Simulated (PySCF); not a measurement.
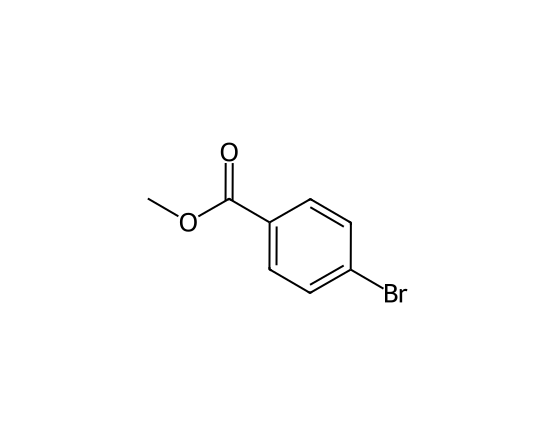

A structural formula.

Question: Transcribe the drawing into SMILES.

Answer: COC(=O)c1ccc(Br)cc1

Question: Give the formula, hydrogens included.

Answer: C8H7BrO2.

Question: An optimisation with GFN2-xTB gave a structure of which point group?

Answer: Cs. Other conformers may differ.

More results for the same structure follow; atom numbers are the same in all pictures, views and colours differ. The geometry was computed by an optimisation with GFN2-xTB. No frequency run is at hand to confirm it as a minimum.

## Ring current

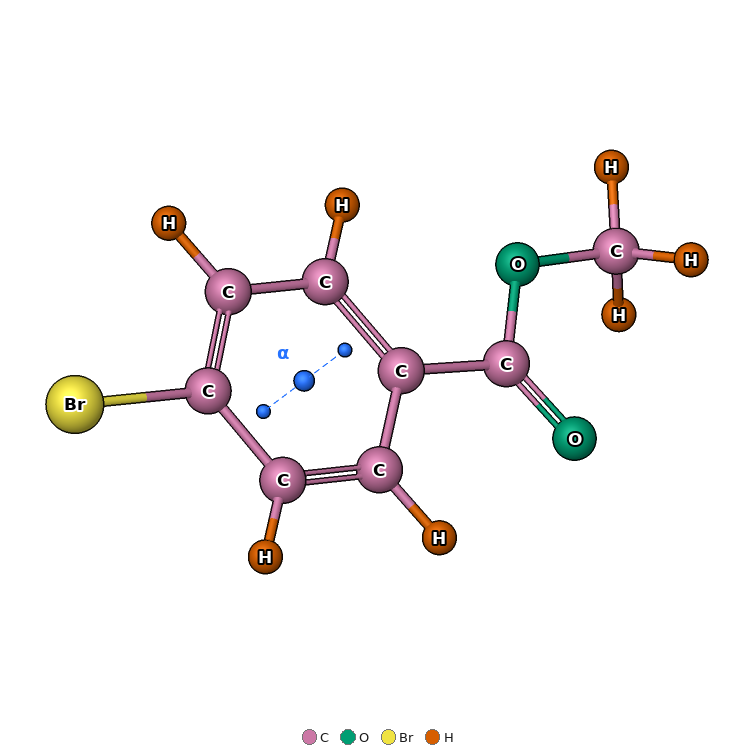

The small points mark where nucleus-independent chemical shifts (NICS) were computed: at the centre of each lettered ring and 1 Å above and below it. No frequency run is at hand to confirm it as a minimum. Level of theory: GIAO PBE0/pcSseg-1 NMR shielding, non-relativistic, gas phase (PySCF 2.14.0).

Give NICS(0), NICS(1) and the out-of-plane component NICS(1)zz for each ring (means of the two sides).

```json
{"ring": "α", "members": "C6", "NICS(0)": "−8.6", "NICS(1)": "−10.9", "NICS(1)zz": "−25.8"}
```

Values in ppm.

Question: What do the values say about the ring currents?

Answer: Ring α: diatropic, as in an aromatic ring. NICS is one index among several.

## NMR shielding

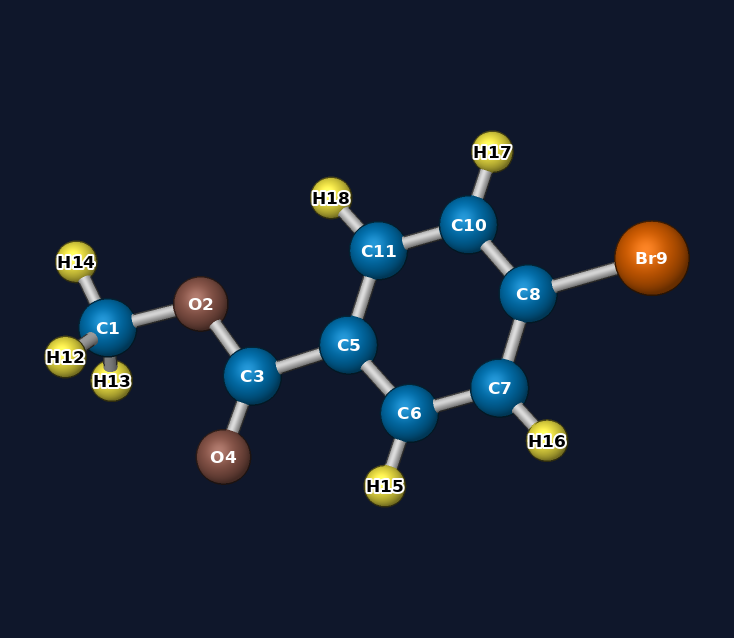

No frequency run is at hand to confirm it as a minimum. Properties computed with GIAO PBE0/pcSseg-1 NMR shielding, non-relativistic, gas phase (PySCF 2.14.0). Principal shieldings σ11 ≤ σ22 ≤ σ33, span Ω = σ33 − σ11, skew κ = 3(σiso − σ22)/Ω.

Question: Which O atom has the most anisotropic shielding?

Answer: O4, with a span of 682 ppm.

Give the shielding tensors of the O atoms.

```
atom     σ11     σ22    σ33   σiso      Ω      κ
  O2   −25.5   248.8  250.7  158.0  276.3  −0.99
  O4  −348.3  −227.3  334.1  −80.5  682.4   0.65
```

Shieldings and span in ppm.

## Charges

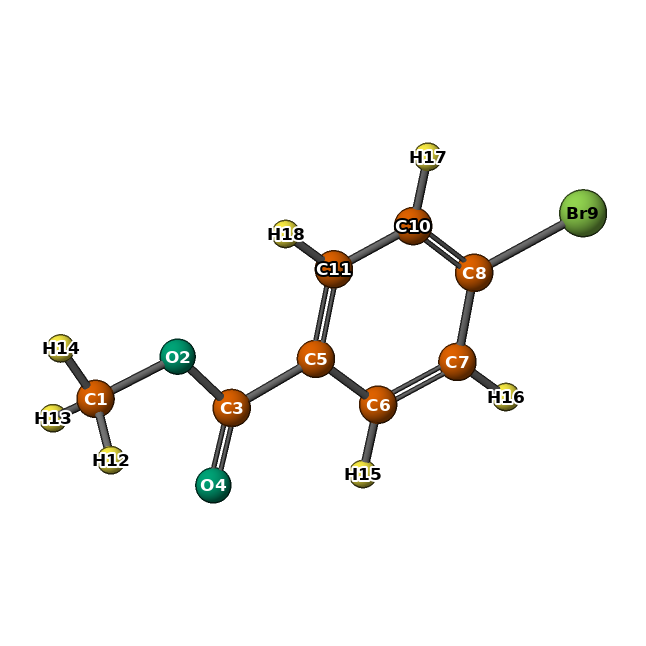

The questions are on Hirshfeld charges. No frequency run is at hand to confirm it as a minimum. Method: PBE0/pcSseg-1, gas phase (PySCF 2.14.0).

Question: Which atom carries the highest charge (most positive or least negative)?

Answer: C3 (0.20 e).

Question: And the lowest?

Answer: O4 (−0.25 e).

List the Hirshfeld charges.

```
atom  value (e)
  C1      −0.03
  O2      −0.09
  C3       0.20
  O4      −0.25
  C5      −0.02
  C6      −0.03
  C7      −0.05
  C8       0.01
 Br9      −0.01
 C10      −0.06
 C11      −0.04
 H12       0.05
 H13       0.05
 H14       0.06
 H15       0.06
 H16       0.05
 H17       0.05
 H18       0.05
```

## Electronic properties

No frequency run is at hand to confirm it as a minimum. Method: PBE0/pcSseg-1, gas phase (PySCF 2.14.0).

Question: Give the dipole moment at this level.

Answer: 2.01 D.

Question: Estimate the HOMO–LUMO gap.

Answer: 5.74 eV.

Question: Give the HOMO energy (Kohn–Sham orbital) at this level.

Answer: −7.38 eV.

The geometry is semi-empirical. Around Br such bond lengths and angles can be off by a tenth of an ångström or more and by several degrees, and values that hang on the shape move with them.

Run time: the PBE0/pcSseg-1 NMR shielding run behind this (18 atoms in its input) took 92 s of wall time on one thread (processor not recorded).
